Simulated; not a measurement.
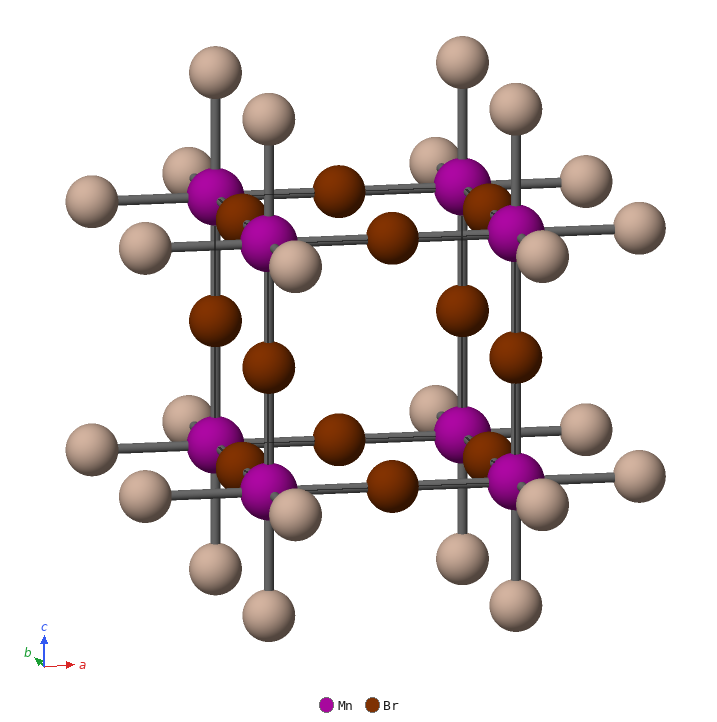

The structure above is drawn in ball-and-stick style and viewed slightly off an axis. The wireframe shows the conventional unit cell. Atoms of adjacent cells appear where they bond to atoms in the box, in fainter colours.

MnBr3, ReO₃ type, space group Pm-3m (No. 221), a = 5.090 Å, b = 5.090 Å, c = 5.090 Å, α = 90.00°, β = 90.00°, γ = 90.00°. The structure comes from a structure type filled with these elements by a generator (whether the compound takes this form wasn't checked). Earlier steps of the study, as a rule a relaxation of our own, may have changed the cell and positions, so they can lie some per cent off the listed ones. The program was used for an electronic-structure calculation on it.

This one geometry was computed with an electronic-structure code (DFT, plane waves, PAW) at five levels of theory: PBE, PBE with spin-orbit coupling, r2SCAN, LDA and PBEsol.

Q: Which level gives the highest pressure at this volume, and what does that say about its equilibrium volume?

A: Highest: PBE (0.0 GPa), PBE with spin-orbit coupling (0.1 GPa) and r2SCAN (0.0 GPa), which points to the largest equilibrium volume. Lowest, with the smallest volume: LDA (-3.6 GPa). Levels within 0.5 GPa of each other can't be told apart.

Q: How does the band gap change with the level of theory?

A: All levels give a metal.

Q: Collect the results in a table.

A:
| level | cutoff (eV) | k-mesh of the run's cell | gap (eV) | pressure (GPa) | absolute moment (μB/atom) |
| --- | --- | --- | --- | --- | --- |
| PBE | 420 | 8×8×8 | metal | 0.0 | 1.10 |
| PBE with spin-orbit coupling | 420 | 8×8×8 | metal | 0.1 | 1.10 |
| r2SCAN | 500 | 8×8×8 | metal | 0.0 | 1.16 |
| LDA | 420 | 8×8×8 | metal | -3.6 | 1.08 |
| PBEsol | 420 | 8×8×8 | metal | -1.9 | 1.10 |

Gaps are taken on the k-mesh, the band path or extra points of each run.

Run times: 5 timed runs behind this (inputs of 4 atoms) took 6.7 s to 2.1 min of wall time each (median 26 s), on 2 threads of Arm Neoverse V2. For example: PBEsol single point, 6.7 s; LDA single point, 7.2 s; r2SCAN single point, 26 s; PBE single point with spin-orbit coupling, 2.1 min. Launch command: `dft run input.yaml --threads 2 --pin off --max-ram 2662MiB --backend cpu --events-out ev --progress --plain --runs-dir out`. This isn't a like-for-like benchmark. The hosts were shared with other jobs. The program was a development build.
